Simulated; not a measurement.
**WS2/WSe2 (heterobilayer): the gap up the ladder of methods**

Aim: the gap of WS2/WSe2 (heterobilayer) at several levels of theory on one structure, with the time that each takes.

Method: density functionals, hybrids and G0W0, plane waves, PAW.

## (1) The structure

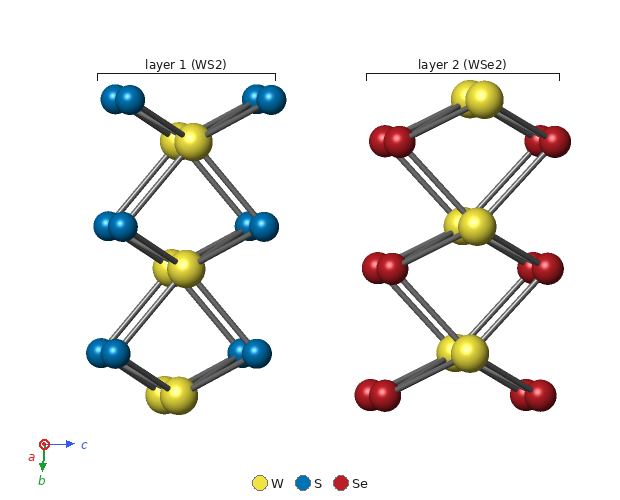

The cell as given, from the side, with the c axis across the page (tungsten yellow, sulfur blue, selenium red). 2×3×1 cells are drawn.

The cell holds 6 atoms: 2 W, 2 S and 2 Se. Cell: a = 3.217 Å, b = 3.217 Å, c = 42.200 Å, α = 90.0°, β = 90.0°, γ = 120.0°. Regions: layer 1 (WS2), 3 atoms (1 W and 2 S); layer 2 (WSe2), 3 atoms (1 W and 2 Se). Vacuum lies along c.

The structure was relaxed with PBE-D3(BJ). At the settings of the band run the largest force is still 0.13 eV/Å. The runs that relaxed it are not among those shown. Spin-orbit coupling is left out unless a step names it. The default PAW set here is soft_2. Its files were made with PBE. The Coulomb interaction is cut off across the vacuum.

## (2) PBE on the 9×9×1 mesh

Levels along a band path and on the mesh show where this functional puts the band edges.

This step: DFT, PBE, plane waves, PAW.

File input.yaml:

```yaml
crystal:
  lattice:
    - [3.2169147064, 0.0, 0.0]
    - [-1.6084573532, 2.7859298575, 0.0]
    - [0.0, 0.0, 42.2]
  atoms:
    - { symbol: W, position: [0.3333333333, 0.6666666667, 0.4241976863] }
    - { symbol: S, position: [0.6666666667, 0.3333333333, 0.4610237451] }
    - { symbol: S, position: [0.6666666667, 0.3333333333, 0.3873417235] }
    - { symbol: W, position: [0.6666666667, 0.3333333333, 0.5721340865] }
    - { symbol: Se, position: [0.3333333333, 0.6666666667, 0.6126582765] }
    - { symbol: Se, position: [0.3333333333, 0.6666666667, 0.5316312001] }
  periodic: [true, true, false]
kpoints:
  mp_grid: { grid: [9, 9, 1] }
  band_path:
    path:
      - [0, 0, 0]
      - [0.5, 0, 0]
      - [0.3333333333333, 0.3333333333333, 0]
      - [0, 0, 0]
    npoints: 10
hamiltonian:
  xc: pbe
scf:
  occupations: { method: fermi_dirac, width: 0.02 }
  n_extra_bands: 6
output:
  eigenvalues: true
  forces: true
  stress: true
  write_density: true
  write_potential: true
  elf: true
  volumetric_format: npy
```

Started as:

```bash
dft run input.yaml --threads 3 --pin off --max-ram 92160MiB --backend cuda --events-out ev --progress --plain --runs-dir out --devices 1 --max-vram 13GiB  # rebuilt from the run's record
```

Numbers of over 12 decimals in the logs are rounded to 6 here.

The log of the run:

```text
scf.n_extra_bands = 6 over 36 filled bands (N_el = 72.0): the run solves 42 bands
GPUs: using 1 of 1 available (devices: 1).
Engine: dft, x86_64-unknown-linux-gnu
Pseudopotentials: kind: paw
Pseudopotential: W, paw, valence charge 14, recommended cutoff 420 eV (normal), W.paw
Pseudopotential: S, paw, valence charge 6, recommended cutoff 420 eV (normal), S.paw
Pseudopotential: Se, paw, valence charge 16, recommended cutoff 420 eV (normal), Se.paw
Functional definition: PBE
  parameter kappa = 0.804
  parameter beta = 0.066725
  exchange = pbe_x(kappa = kappa, mu = beta*pi^2/3)
  correlation = pbe_c(beta = beta)
device memory: the entry about to start is reckoned to put 6.1 GiB on a device that reports 43.3 GiB free (of which the cap on the GPU budget leaves the run 13.0 GiB)
GPU FFT provider: cuFFT
GPU libraries: cuBLAS 13.8.2, cuFFT 12.4.0, cuSOLVER 12.3.4
Crystal: 6 atoms, lattice volume = 378.201 Å³
Basis set: ecut = 420 eV, 7521 PW (Γ), exchange–correlation on 48×48×576 points (8 copies of the dense FFT grid, shifted against one another)
Bands: 42, of which v1, the nominal top of the filled ones, is band 36 counted from 1 (35 counted from 0)
Symmetry: 6 space group operations
Space group: P3m1 (ITA 156), of the structure as read, at distance tolerance 7.2e-5 Å
k-points: 12 of 81 (time reversal used)
Non-local potential: W, projectors of the file, l = 0: 3, l = 1: 2, l = 2: 2, l = 3: 1
Non-local potential: S, projectors of the file, l = 0: 2, l = 1: 2, l = 2: 2
Non-local potential: Se, projectors of the file, l = 0: 2, l = 1: 2, l = 2: 3, l = 3: 1
PAW form: soft (Blöchl's): semilocal exchange-correlation on the pseudo side does not see the compensation charge
PAW one-centre angular grid: W, 590 points (default); XC on 64 Gauss nodes
PAW one-centre angular grid: S, 110 points (default); XC on 64 Gauss nodes
PAW one-centre angular grid: Se, 590 points (default); XC on 64 Gauss nodes
Initial density: superposition of atomic densities (neutral atoms: chi_scale 0, normalization atom), corrected by the library's trained network
Initial wavefunctions: pseudopotential atomic-orbital guess
GPU buffer pool allocated for 165888 grid points (all kernels)
GPU transforms: local potential and band sums: pruned to the plane-wave sphere, on 24×24×288
Functional: x = pbe(κ = 0.804, μ = 0.219515), c = pbe(β = 0.066725)
SCF iter   1: F=—  HF=-33515.923718 eV  |F-HF|=—  |Δ(HF+E_count)|=         —  Δρ=2.84e-3  dr2=7.33e-2  ethr=1.77e-3  ⟨swp⟩=13.3  Hψ=3049  notcnv=0
preconditioner: auto → Resta (q_TF=auto, 2.069 Å⁻¹)  ε∞=3.0  [insulator: Δε(μ)=1.105 eV  Ē_g=8.171 eV  σ=0.020 eV  W_gap=1.00  n_scr=26 (ndim 8)  ℏωp=11.5 eV  f_vac=0.691  D(μ)=0.00/eV (n_scr^D=0)  ε∞_Penn≈3.0  vacuum switching on, ρ_ref=4.8e-3 e/Å³]
SCF iter   2: F=—  HF=-33515.935797 eV  |F-HF|=—  |Δ(HF+E_count)|=   1.21e-2  Δρ=2.03e-3  dr2=9.44e-2  ethr=1.02e-4  ⟨swp⟩=4.2  Hψ=1211  notcnv=0  defer=16
SCF iter   3: F=—  HF=-33515.930512 eV  |F-HF|=—  |Δ(HF+E_count)|=   5.29e-3  Δρ=1.11e-3  dr2=5.17e-3  ethr=1.02e-4  ⟨swp⟩=3.3  Hψ=784  notcnv=0  defer=16
SCF iter   4: F=—  HF=-33515.933024 eV  |F-HF|=—  |Δ(HF+E_count)|=   2.51e-3  Δρ=5.01e-4  dr2=2.95e-3  ethr=7.18e-6  ⟨swp⟩=3.5  Hψ=991  notcnv=0  defer=16
SCF iter   5: F=—  HF=-33515.932839 eV  |F-HF|=—  |Δ(HF+E_count)|=   1.85e-4  Δρ=1.24e-4  dr2=7.38e-5  ethr=4.09e-6  ⟨swp⟩=2.7  Hψ=761  notcnv=0  defer=16
SCF iter   6: F=—  HF=-33515.933251 eV  |F-HF|=—  |Δ(HF+E_count)|=   4.12e-4  Δρ=6.90e-5  dr2=4.88e-5  ethr=1.03e-7  ⟨swp⟩=3.8  Hψ=1154  notcnv=0  defer=16
SCF iter   7: F=—  HF=-33515.933250 eV  |F-HF|=—  |Δ(HF+E_count)|=   4.37e-7  Δρ=2.65e-5  dr2=8.92e-6  ethr=6.77e-8  ⟨swp⟩=2.6  Hψ=692  notcnv=0  defer=16
SCF iter   8: F=—  HF=-33515.933251 eV  |F-HF|=—  |Δ(HF+E_count)|=   4.95e-7  Δρ=9.87e-6  dr2=7.45e-7  ethr=1.24e-8  ⟨swp⟩=3.2  Hψ=898  notcnv=0  defer=16
SCF iter   9: F=—  HF=-33515.933251 eV  |F-HF|=—  |Δ(HF+E_count)|=   1.85e-7  Δρ=7.16e-6  dr2=5.10e-7  ethr=1.03e-9  ⟨swp⟩=3.2  Hψ=1073  notcnv=0  defer=16
SCF iter  10: F=-33515.933251 eV  HF=-33515.933251 eV  |F-HF|=2.43e-8  |Δ(HF+E_count)|=   4.97e-8  Δρ=2.26e-6  dr2=3.27e-8  ethr=1.39e-10  ⟨swp⟩=25.8  Hψ=6658  notcnv=0
SCF 1 converged in 10 iterations: F = -33515.933251 eV  dr2 = 3.27e-8
  Residual-converged pass: ⟨swp⟩=1.2  Hψ=554  notcnv=0  max |occ|·‖R‖ = 7.0e-9 eV (tolerance 1.0e-8 eV)  dr2=3.27e-8  dr2_onsite=4.65e-9  max |Δocc| = 4.9e-20
[...]
device memory: the entry about to start is reckoned to put 4.1 GiB on a device that reports 43.2 GiB free (of which the cap on the GPU budget leaves the run 13.0 GiB)
NSCF: frozen V_eff on 31 k-points
WARN: The input density's exchange-correlation potential varies sharply where the density is thin. Do not read a vacuum level from v_tot or v_xc, or from such a field of the output density. On a cell that repeats whose density bears no net charge and no dipole along the vacuum's axis use v_es (v_loc + v_h of the components); under efield.dipole_correction with no amplitude use v_es + v_field, which holds any external [...]
SCF converged after 10 iterations
Free energy (F): -33515.933251 eV
Harris-Foulkes:  -33515.933251 eV  (|F-HF|=2.43e-8)
Internal energy: -33515.933251 eV  (E = F + TS)
E sigma→0 (E₀):  -33515.933251 eV
Fermi energy:    -4.550865 eV
--- Per-component energies (eV) ---
  E_band       = -2278.059817
  E_kinetic    = 1356.163875
  E_local      = -361395.414718  (includes V_loc(G=0)·N_el)
  E_nonlocal   = -1132.679091
  E_hartree    = 179784.391880
  E_xc         = -938.857145
  E_vxc        = -852.034529  (∫ρ·V_xc dr)
  E_paw        = -22148.548645  (= ΣΔE_a)
  E_vpaw       = 177.184728  (= ΣTr[D̂ρ^β])
  E_aug_tail   = -0.001320  (compensation charges beyond the density's cutoff)
  E_ewald      = 170959.011913
  E_smearing   = -0.000000  (= −TS)
  E_closure    = 0.000000  (closes the sum)
  Σ components = -33515.933251   (vs F -33515.933251, Δ=0.00e0)
--- Forces (eV/Å), atoms counted from 1 ---
  atom   1  W      0.00000000     0.00000000    -0.09014559
  atom   2  S      0.00000000    -0.00000000    -0.02301804
  atom   3  S      0.00000000    -0.00000000    -0.11315762
  atom   4  W     -0.00000000    -0.00000000     0.07466437
  atom   5  Se     0.00000000     0.00000000     0.13213855
  atom   6  Se     0.00000000     0.00000000     0.01950714
  max |Σ_I F_I| component: 1.12e-5 eV/Å
--- 2D stress c σ (N/m, compression-positive) ---
        4.308773       0.000000       0.000000
        0.000000       4.308773       0.000000
        0.000000       0.000000       0.000000
  P = ½ c Tr σ = 4.3088 N/m
--- Band table (eV; the first three rows and the last of 12) ---
  k-point 0: bands = [... 32 lower, -5.9989, -5.9989, -5.8503, -5.1056, -2.9258, -2.9258, -2.7350, -2.7350, ... 2 higher]
  k-point 1: bands = [... 32 lower, -6.3264, -6.1224, -5.8719, -5.3746, -3.0622, -2.9999, -2.9062, -2.5732, ... 2 higher]
  k-point 2: bands = [... 32 lower, -6.6339, -6.4867, -6.3235, -5.9886, -3.4401, -3.1912, -3.0315, -2.6943, ... 2 higher]
  k-point 11: bands = [... 32 lower, -7.9149, -7.5719, -5.7547, -5.0403, -4.0618, -3.0614, -2.7253, -2.0423, ... 2 higher]
```

It took 9.9 s on 1 × NVIDIA H100 80GB HBM3 (shared by 6 runs) with 3 threads of AMD EPYC 7R13 (Zen 3), shared host; peak memory 1.1 GiB; 8.9 s of CPU time.

This step gave:

| Quantity | Value |
| --- | --- |
| filled bands | 36 |
| gap | 0.9785 eV |
| valence top at | K |
| conduction bottom at | K |
| least direct gap | 0.9785 eV |
| cell height | 42.2 Å |
| thickness between outer atoms | 9.508 Å |
| ionisation potential (top face) | 4.992 eV |
| electron affinity (top face) | 4.014 eV |

Over mesh and path the gap is 0.978 eV, direct, at k = (0.333, 0.333, 0.000). The program's warnings for this run: xc potential rough in thin density.

## (3) PBE+SOC on the 9×9×1 mesh

This run has two-component orbitals with spin-orbit coupling.

This step: DFT, PBE with spin-orbit coupling, plane waves, PAW.

input.yaml: that of step 2 with these lines changed.

```diff
@@ -16,8 +16,4 @@
   band_path:
-    path:
-      - [0, 0, 0]
-      - [0.5, 0, 0]
-      - [0.3333333333333, 0.3333333333333, 0]
-      - [0, 0, 0]
-    npoints: 10
+    path: [[0.0, 0.0, 0.0], [0.5, 0.0, 0.0], [0.3333333333, 0.3333333333, 0.0]]
+    npoints: 1
 hamiltonian:
@@ -26,3 +22,6 @@
   occupations: { method: fermi_dirac, width: 0.02 }
-  n_extra_bands: 6
+  n_extra_bands: 12
+magnetization:
+  noncollinear: true
+  spin_orbit: true
 output:
```

The log of the run:

```text
[...]
GPUs: using 1 of 1 available (devices: 1).
[...]
non-collinear run that drives no moment, with spin-orbit: no starting moment large enough to seed its density (crystal.atoms[].spin), no starting occupations that ask for one, no magnetisation constraint and no magnetic field, so the semilocal B_xc is pinned to zero
[...]
GPU FFT provider: cuFFT
GPU libraries: cuBLAS 13.8.2, cuFFT 12.4.0, cuSOLVER 12.3.4
Crystal: 6 atoms, lattice volume = 378.201 Å³
Basis set: ecut = 420 eV, 7521 PW (Γ), exchange–correlation on 48×48×576 points (8 copies of the dense FFT grid, shifted against one another)
Bands: 84, of which v1, the nominal top of the filled ones, is band 72 counted from 1 (71 counted from 0)
Symmetry: 6 space group operations + 6 with time reversal
[...]
k-points: 12 of 81 (time reversal used)
[...]
atom   2  S      0.00000000    -0.00000000    -0.02381198
  atom   3  S     -0.00000000     0.00000000    -0.11070869
  atom   4  W     -0.00000000    -0.00000000     0.07494882
  atom   5  Se     0.00000000     0.00000000     0.13987761
  atom   6  Se     0.00000000     0.00000000     0.01000788
  max |Σ_I F_I| component: 1.42e-5 eV/Å
--- 2D stress c σ (N/m, compression-positive) ---
        4.242791       0.000000       0.000000
        0.000000       4.242791       0.000000
        0.000000       0.000000       0.000000
  P = ½ c Tr σ = 4.2428 N/m
--- Band table (eV; the first three rows and the last of 12) ---
  k-point 0: bands = [... 68 lower, -5.7400, -5.7400, -5.0563, -5.0563, -2.9949, -2.9949, -2.9490, -2.9490, ... 8 higher]
  k-point 1: bands = [... 68 lower, -5.8308, -5.7824, -5.3535, -5.3052, -3.1981, -3.1558, -2.9569, -2.9255, ... 8 higher]
  k-point 2: bands = [... 68 lower, -6.2977, -6.2900, -5.9255, -5.9229, -3.5005, -3.4860, -3.1811, -3.1679, ... 8 higher]
  k-point 11: bands = [... 68 lower, -5.9581, -5.5309, -5.2320, -4.8211, -4.0863, -4.0620, -3.1813, -3.0691, ... 8 higher]
[key lines of the parts left out:]
SCF converged after 12 iterations
Magnetization: |M| = 0.0000 μB,  M = (+0.0000, +0.0000, +0.0000) μB
Free energy (F): -33565.468412 eV
Fermi energy:    -4.456281 eV
```

It took 13 s on 1 × NVIDIA H100 80GB HBM3 (shared by 6 runs) with 3 threads; peak memory 1.4 GiB.

Numbers from this step:

```
gap                             : 0.7348 eV
valence top at                  : K
conduction bottom at            : K
least direct gap                : 0.7348 eV
cell height                     : 42.2 Å
thickness between outer atoms   : 9.508 Å
ionisation potential (top face) : 4.770 eV
electron affinity (top face)    : 4.035 eV
```

Over mesh and listed points the gap is 0.735 eV, direct, at k = (0.333, 0.333, 0.000). PBE+SOC against PBE: 0.735 − 0.978 = −0.243 eV, with the same mesh, set of files (read in its fully relativistic form for the spin-orbit run) and cutoff, and both edges at the same k points. The spin-orbit run sees mesh and listed points alone, so its gap is an upper bound: the coupling can move an edge off these points, the more so as this crystal has no centre of inversion, and the change over the zone, its sign included where it is small, is not known. The program's warnings for this run: xc potential rough in thin density.

## (4) HSE06 on the 9×9×1 mesh

HSE06 mixes in a quarter of exact exchange at short range.

This step: DFT, HSE06, plane waves, PAW.

input.yaml: that of step 3 with these lines changed.

```diff
@@ -19,16 +19,7 @@
 hamiltonian:
-  xc: pbe
+  xc: hse06
 scf:
-  occupations: { method: fermi_dirac, width: 0.02 }
-  n_extra_bands: 12
-magnetization:
-  noncollinear: true
-  spin_orbit: true
+  occupations: { method: fixed }
+  n_extra_bands: 6
 output:
   eigenvalues: true
-  forces: true
-  stress: true
-  write_density: true
-  write_potential: true
-  elf: true
-  volumetric_format: npy
```

The log of the run:

```text
[...]
GPUs: using 1 of 1 available (devices: 1).
[...]
davidson cushion auto → on  (no smearing: the cushion is to keep the highest requested band from converging to the state above it; pin scf.eigensolver.cushion to override)
[...]
GPU FFT provider: cuFFT
GPU libraries: cuBLAS 13.8.2, cuFFT 12.4.0, cuSOLVER 12.3.4
Crystal: 6 atoms, lattice volume = 378.201 Å³
Basis set: ecut = 420 eV, 7521 PW (Γ)
[...]
k-point 0: bands = [... 32 lower, -6.5007, -6.5007, -6.3132, -5.5037, -2.6328, -2.6328, -2.4748, -2.4748, ... 2 higher]
  k-point 1: bands = [... 32 lower, -6.8682, -6.6762, -6.3523, -5.8044, -2.8194, -2.7204, -2.6678, -2.2426, ... 2 higher]
  k-point 2: bands = [... 32 lower, -7.2721, -7.1108, -6.8642, -6.4899, -3.2536, -2.9814, -2.8080, -2.3900, ... 2 higher]
  k-point 11: bands = [... 32 lower, -8.7479, -8.3177, -6.1705, -5.4117, -4.0266, -2.9103, -2.4446, -1.6743, ... 2 higher]
  the weakly bound empty levels are not read free of the cell's end (exact_exchange)
[key lines of the parts left out:]
Free energy (F): -33521.942217 eV
Fermi energy:    -5.411706 eV
```

Elapsed: 51 s, on 1 × NVIDIA H100 80GB HBM3 (shared by 6 runs) with 3 threads; peak memory 2.1 GiB; 71 s of CPU time.

Numbers from this step:

* gap: 1.385 eV
* valence top at: K
* conduction bottom at: K
* least direct gap: 1.385 eV
* ionisation potential (top face): 5.382 eV
* electron affinity (top face): 3.997 eV
* exact-exchange fraction: 0.25

Over mesh and listed points the gap is 1.385 eV, direct, at k = (0.333, 0.333, 0.000). HSE06 against PBE: 1.385 − 0.978 = +0.407 eV, with the same mesh, files and cutoff, and both edges at the same k points.

## (5) G0W0@PBE, 9×9×1 mesh, 733 empty bands, screening to 90 eV

G0W0 replaces the xc potential by a self-energy built once from the orbitals of the start. Levels are corrected in the window of bands that the input names, at points of the mesh.

This step: G0W0 on PBE, plane waves, PAW.

input.yaml: that of step 4 with these lines changed.

```diff
@@ -15,11 +15,12 @@
   mp_grid: { grid: [9, 9, 1] }
-  band_path:
-    path: [[0.0, 0.0, 0.0], [0.5, 0.0, 0.0], [0.3333333333, 0.3333333333, 0.0]]
-    npoints: 1
 hamiltonian:
-  xc: hse06
+  xc: pbe
 scf:
   occupations: { method: fixed }
-  n_extra_bands: 6
-output:
-  eigenvalues: true
+  convergence: { dr2_threshold: 1.0e-10 }
+gw:
+  n_empty_bands: 733
+  ecut_chi: 90.0
+  qp_bands: [v2, c2]
+  qp_kpoints: band_edges
+  screening: { model: contour_deformation }
```

The log of the run:

```text
GPUs: using 1 of 1 available (devices: 1).
[...]
GPU FFT provider: cuFFT
GPU libraries: cuBLAS 13.8.2, cuFFT 12.4.0, cuSOLVER 12.3.4
Crystal: 6 atoms, lattice volume = 378.201 Å³
Basis set: ecut = 420 eV, 7521 PW (Γ)
Bands: 44, of which v1, the nominal top of the filled ones, is band 36 counted from 1 (35 counted from 0)
Symmetry: 6 space group operations
[...]
k-points: 12 of 81 (time reversal used)
[...]
1    38     -2.9994   -13.7756    -4.0186   -18.2855  0.7418    -2.5021    -2.5081  root
[...]
11    35     -5.7541   -18.7446     0.3914   -18.1608  0.7428    -5.9471    -5.9465  root
    11    36     -5.0397   -18.3564     0.4444   -17.6855  0.7454    -5.2670    -5.2662  root
    11    37     -4.0613   -15.7870    -3.4910   -19.7193  0.7422    -3.6163    -3.6200  root
    11    38     -3.0608   -15.7576    -3.8050   -19.9776  0.7395    -2.6421    -2.6458  root
[key lines of the parts left out:]
SCF converged after 14 iterations
Free energy (F): -33515.933293 eV
Fermi energy:    -5.039701 eV
```

The job ended after 1.8 min (1 × NVIDIA H100 80GB HBM3 (shared by 6 runs) with 3 threads; peak memory 3.7 GiB).

Numbers from this step:

| Property | Result |
| --- | --- |
| bands summed | 769 |
| plane waves in the screening matrix | 791 |
| G0W0 gap over the corrected points | 1.646 eV |
| k of the valence top | 0.3333, 0.3333, 0 |
| k of the conduction bottom | 0.3333, 0.3333, 0 |
| starting gap on the mesh | 0.9784 eV |
| Z at the valence top | 0.7454 |
| Z at the conduction bottom | 0.7422 |
| least direct G0W0 gap over the corrected points | 1.646 eV |

Over 9 of 12 irreducible mesh points the G0W0 gap is 1.646 eV, direct, at k = (0.333, 0.333, 0.000). The PBE gap of this run on the mesh is 0.978 eV. The two states that bound the G0W0 gap lie that far apart at the start, so the correction of the gap is 1.646 − 0.978 = +0.668 eV. The program's warnings for this run: eigensolver not converged.

(Part 1 of 2 ends here.)

[Paths, hosts, dates, memory and timing lines, banners, echoed tables and standing remarks are left out of the program output.]

[Logs are printed without paths, hosts, clocks, repeated set-up lines and the standing remarks that a program may print on its own settings, such as how far it seeks lower states.]

[Runs of the session that timed out or met a known fault of the program may be left out.]

[Cells called generated may have been cut or substituted from an entry of the Crystallography Open Database or the Materials Project.]

[Hosts, paths, dates, database ids (printed as entryN), source tags and the programs' standing remarks are cut or masked in the printed files.]
